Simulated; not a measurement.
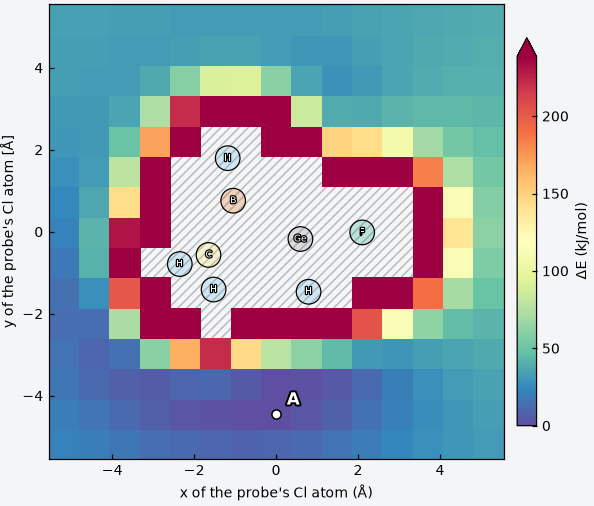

CH₄BFGe (SMILES [F][GeH]1[BH][CH2]1) with the probe Cl-. The probe is moved over the molecule's main plane. First axis: x of the probe's Cl atom. Second axis: y of the probe's Cl atom. Nothing is relaxed (molecule and probe rigid). The grid has 15 × 15 points. At 39 points there is no value (left out of the scan, as a rule where atoms come close). Points are written as (first, second). All energies are given in kJ/mol relative to the lowest grid point. Energies and slopes of some neighbouring points disagree (a jump in structure or state, or too coarse a mesh). All numbers below come from RHF/def2-SVPD.

In the figure: one coloured cell a grid point, labelled circles for the molecule's atoms, projected on the plane, one colour for all values above the top of the scale, hatched blanks where no value was computed, the point A.

Is A at rest? If not, where is it pushed?

A, at (0.00 Å, −4.44 Å), is not a stationary point. The computed force is 0.12 eV/Å in the plane, pointing up in the picture (components −0.02 and 0.12 eV/Å).

The run behind this (9 atoms in its input) took 28 min of wall time on one thread of Arm Neoverse V2. Command: `dft run input.yaml --threads 1 --pin off --max-ram 2560MiB --backend cpu --events-out ev --progress --plain --runs-dir out`. The host was shared, so the time is rough. The program was a development build.
